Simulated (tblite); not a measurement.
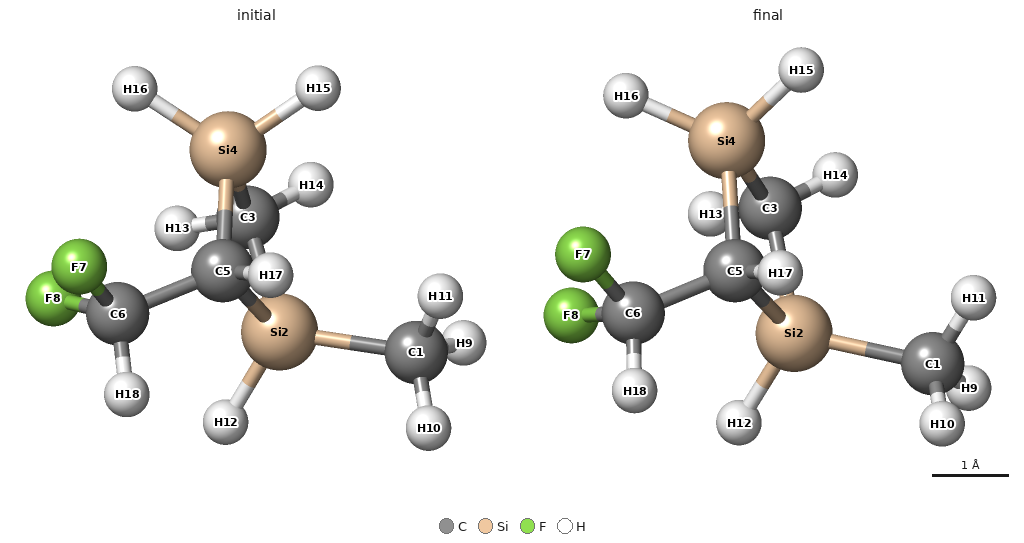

The structure of C4H10F2Si2 before (left) and after (right) a relaxation, at one scale.

A ball-and-stick model, seen at a tilt.

Computed with tblite 0.8.0, GFN2-xTB geometry optimisation, gas phase. 

Q: Summarise the run.

A: The energy falls by 59.2 kJ/mol in 96 geometry steps. H9 moves most after the best rigid fit: 0.62 Å. By element the largest moves are H 0.62 Å, F 0.25 Å, Si 0.21 Å, C 0.19 Å. Among the contacts that change: Si4–C5 1.840 → 1.933 Å, Si2–C5 1.875 → 1.932 Å, C3–Si4 1.867 → 1.921 Å, C1–Si2 1.854 → 1.896 Å. Bond angles that change, for instance: H13–C3–H14 115.3° → 106.6°, C5–C6–H18 107.1° → 114.7°, F8–C6–H18 112.7° → 106.7°. Among other motions, torsion angles change about C1–Si2 by about 25°. Cost: 1.4 s on 1 thread of Arm Neoverse N1, on a shared host.
